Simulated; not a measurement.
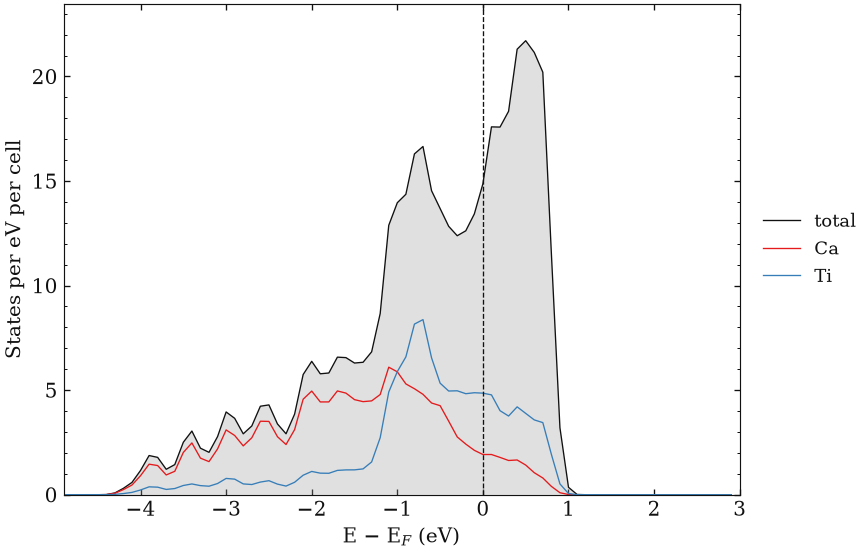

Density of states. Energies are counted from the Fermi level. The partial curves are projected on Löwdin-orthogonalised atomic shells; they sum to less than the total at higher energies, where shells without a projector contribute.

System: Ca5Ti, space group P-1 (No. 2), 12 atoms in the cell.

```cif
data_structure
_symmetry_space_group_name_H-M 'P-1'
_symmetry_Int_Tables_number 2
_cell_length_a 6.5622
_cell_length_b 6.6549
_cell_length_c 11.0329
_cell_angle_alpha 96.964
_cell_angle_beta 96.596
_cell_angle_gamma 110.275
_cell_volume 442.22
loop_
_atom_site_label
_atom_site_type_symbol
_atom_site_symmetry_multiplicity
_atom_site_Wyckoff_symbol
_atom_site_fract_x
_atom_site_fract_y
_atom_site_fract_z
_atom_site_occupancy
Ca1 Ca 2 i 0.79316 0.07462 0.76852 1
Ca2 Ca 2 i 0.33943 0.54262 0.79567 1
Ca3 Ca 2 i 0.26853 0.04496 0.92796 1
Ca4 Ca 2 i 0.26794 0.01448 0.58281 1
Ca5 Ca 2 i 0.21828 0.46511 0.39438 1
Ti1 Ti 2 i 0.88454 0.53538 0.94176 1
```

Level of theory: DFT PBE, scalar-relativistic, plane waves, PAW, no spin polarisation, 4×5×4 k mesh.

Q: What is the density of states at the Fermi level?

A: It is a metal. The density of states at the Fermi level is about 15 per eV and cell (mean within 0.25 eV), or 1.3 per atom.

The k mesh is coarse for this system. The run has no spin polarisation, and a density of states this high at the Fermi level may favour a magnetic state.

The PBE single point behind this (12 atoms in its input) took 22 s (wall time) on 4 threads of Intel Xeon 6975P-C (Granite Rapids), with a peak memory of 1.5 GiB. Command: `dft run input.yaml --threads 4 --pin off --max-ram 9216MiB --backend cpu --events-out ev --progress --plain --runs-dir out`. The host was shared, so the time is rough. The program was a development build.
